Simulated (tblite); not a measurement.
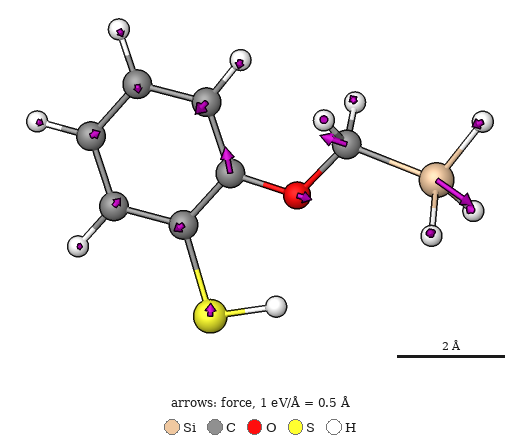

Starting geometry of C₇H₁₀OSSi with the computed forces as purple arrows. Style: ball-and-stick. Shown from a free direction.

Computed with tblite 0.8.0, GFN2-xTB geometry optimisation, gas phase. 

Is this structure relaxed? If not, where do the atoms go?

It isn't relaxed: the largest force vector, on the Si atom, is 1.73 eV/Å. The final displacements have little in common with the starting forces (cosine between the two patterns 0.15). An H atom moves most after the best rigid fit: 0.38 Å. By element the largest moves are H 0.38 Å, S 0.21 Å, Si 0.17 Å, C 0.17 Å, O 0.15 Å. Some distances before and after: C–Si 1.868 → 1.910 Å, C–C 1.413 → 1.387 Å, C–S 1.794 → 1.768 Å, H–Si 1.487 → 1.461 Å. Bond angles that change, for instance: Si–C–O 115.9° → 103.8°, Si–C–H 107.0° → 112.4°, H–Si–H 107.2° → 111.5°. Over 50 geometry steps the energy falls by 0.186 eV. The run took 0.83 s on 1 thread of Arm Neoverse N1 (shared host).
